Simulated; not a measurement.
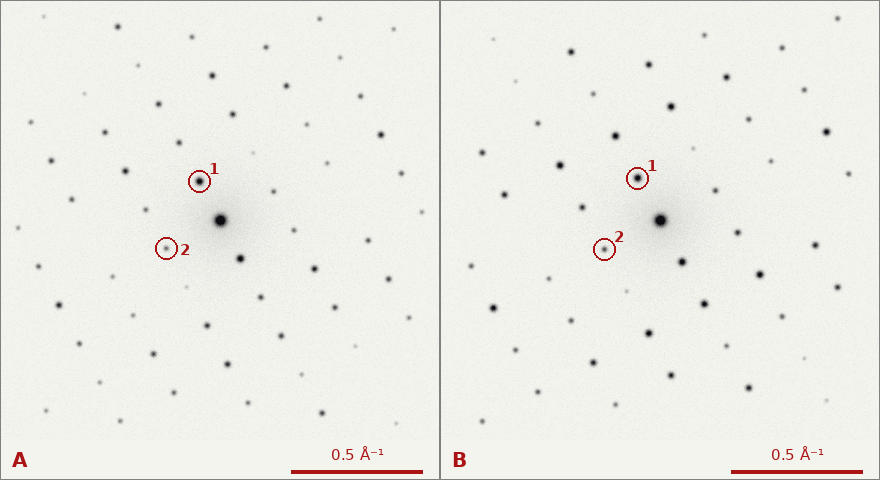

Kinematic electron diffraction patterns (120 kV, B = 0.5 Å², same scale) along [010] of the run's own cell, for the start and the end of one relaxation of As3S2 with DFT PBE, scalar-relativistic, plane waves, PAW. k mesh 12×12×8. The start is a generated model structure, and the relaxation ends in the nearest stationary point of its symmetry, not necessarily the ground state. Spot 1 is 0 0 -1 and spot 2 is -1 0 0 in both.

Start structure:

```yaml
crystal:
  lattice:
    - [4.78153, 0.00000, 0.00000]
    - [-2.39077, 4.14093, 0.00000]
    - [0.00000, 0.00000, 5.47404]
  atoms:
    - { symbol: As, position: [0.00000, 0.00000, 0.00000] }
    - { symbol: As, position: [0.33333, 0.66667, 0.77738] }
    - { symbol: As, position: [0.66667, 0.33333, 0.22262] }
    - { symbol: S, position: [0.33333, 0.66667, 0.21209] }
    - { symbol: S, position: [0.66667, 0.33333, 0.78791] }
```

> Which pattern belongs to the start structure, and which to the relaxed one?

B is the start: its cell gives d(1) = 5.474 Å, d(2) = 4.141 Å and an angle of 90.0°. A is the relaxed structure, with d(1) = 5.950 Å (+8.7 %), d(2) = 4.283 Å (+3.4 %) and 90.0°.

> Name reflections whose intensity changes strongly on relaxation.

1 0 -4 comes into sight; 0 0 4 goes from 42 to 1.5 % of the strongest spot; 0 0 2 goes from 80 to 17 % of the strongest spot; 1 0 1 goes from 29 to 7 % of the strongest spot.

> Summarise the relaxation behind the change.

The volume changed by +16.3 % to 25.21 Å³ an atom; with the mean shift removed, the atoms moved by up to 0.20 Å relative to the cell; the space group stayed P-3m1 (No. 164); the free energy fell by 36 meV an atom. Relaxed cell: a = 4.946 Å, b = 4.946 Å, c = 5.950 Å, α = 90.00°, β = 90.00°, γ = 120.00°.

Timing: the PBE cell relaxation behind this (5 atoms in its input) needed 8.3 min of wall time on one thread of Arm Neoverse V1, with a peak memory of 0.68 GiB. The command was `dft run input.yaml --threads 1 --pin off --max-ram 2560MiB --backend cpu --events-out ev --progress --plain --runs-dir out`. The host was shared, and the program was a development build.
